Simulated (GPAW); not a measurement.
# B chain with one Au atom in line: one junction, four ways to compute it

The conductance of a B chain with one Au atom in line at zero bias, for electrons of each energy, on one geometry (GPAW), by PBE and DZP basis; PBE and SZP basis; PBE and SZ basis; revPBE and DZP basis. SZ, SZP and DZP are atomic-orbital bases of growing size. The atoms stand where they were built, without relaxation. Spin–orbit coupling is left out. Both spins are treated alike.

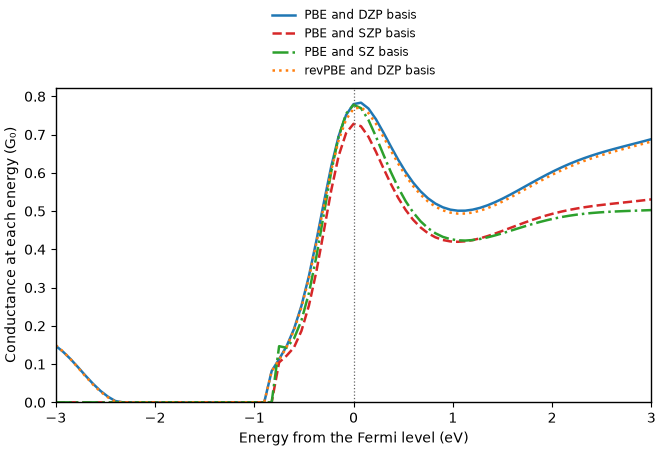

| run | conductance at the Fermi level (G₀ = 2e²/h) |
| --- | --- |
| PBE and DZP basis | 0.780 |
| PBE and SZP basis | 0.728 |
| PBE and SZ basis | 0.778 |
| revPBE and DZP basis | 0.768 |

At the Fermi level the conductances lie within 8 % of each other. Over the whole window the curves differ from the first one by 0.08, 0.09 and 0.01 (root mean square). The largest difference from the first one anywhere in the window is 0.19 G₀.

Measured cost of this study's runs, whether or not they are used above (GPAW, transmission, B12Au, 13 atoms, k-mesh 1×1×4, transverse mesh 1×1), all on 1 thread of AMD EPYC 9R45 (Zen 5), shared host:

| level | basis | wall time |
| --- | --- | --- |
| PBE, LCAO | dzp | 22 s |
| PBE, LCAO | szp(dzp) | 18 s |
| PBE, LCAO | sz(dzp) | 11 s |
| revPBE, LCAO | dzp | 22 s |
